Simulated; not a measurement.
# Single-point calculation of Ni

System: Ni (1 atom in the cell).
Method: DFT, LDA, plane waves, PAW.

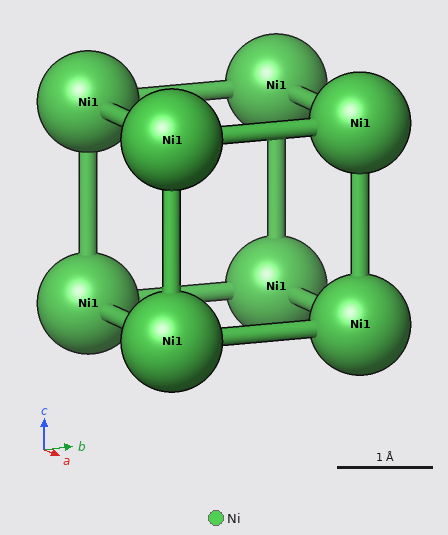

**Figure 1.** The input geometry (ball-and-stick view of the cell of the calculation, seen slightly off an axis; atoms are numbered from 1 in the order of the input). An atom can appear more than once, as a periodic image.

Input:
```yaml
crystal:
  lattice:
    - [2.1667668981, 0.0, 0.0]
    - [0.0, 2.1667668981, 0.0]
    - [0.0, 0.0, 2.1667668981]
  atoms:
    - { symbol: Ni, position: [0.0, 0.0, 0.0], spin: 1.0 }
magnetization:
  spin_polarized: true
kpoints:
  mp_grid: { grid: [19, 19, 19] }
scf:
  occupations: { method: fermi_dirac, width: 0.1 }
  max_iter: 50
hamiltonian:
  xc: lda
  pseudopotentials: { kind: paw }
output:
  forces: true
  stress: true
  eigenvalues: true
  populations: true
basis:
  ecutwfc: "520 ev"
```

Run on 1 thread of Arm Neoverse V2, 112 GiB of memory available, shared host.

Launched with:
```bash
dft run input.yaml --threads 1 --pin off --max-ram 3072MiB --backend cpu --events-out ev --progress --plain --runs-dir out
```

The program's output:
```
Error: YAML parse error: error: line 24 column 12: unknown unit factor `ev` — a unit is read by its exact case: `eV` is a unit here, `ev` is not
  --> <input>:24:12
   |
22 |   populations: true
23 | basis:
24 |   ecutwfc: "520 ev"
   |            ^ unknown unit factor `ev` — a unit is read by its exact case: `eV` is a unit here, `ev` is not
```

Outcome:

```tsv
quantity	value
outcome	refused by the program
space group (tolerance 0.01 Å)	Pm-3m (221)
```

Diagnosis:

The input was spoiled on purpose: a cutoff in the wrong unit (`basis.ecutwfc`). The program refused the input: “YAML parse error: error: line 24 column 12: unknown unit factor `ev` — a unit is read by its exact case: `eV` is a unit here, `ev` is not --> <input>:24:12 | 22 | populations: true 23 | basis: 24 | ecutwfc: "520 ev" | ^ unknown unit factor `ev` — a unit is read by its exact case: `eV` is a unit here, `ev` is not”

Cost: the run behind this lasted 0.02 s of wall time on one thread of Arm Neoverse V2. The machine was shared with other jobs. The program was a development build.
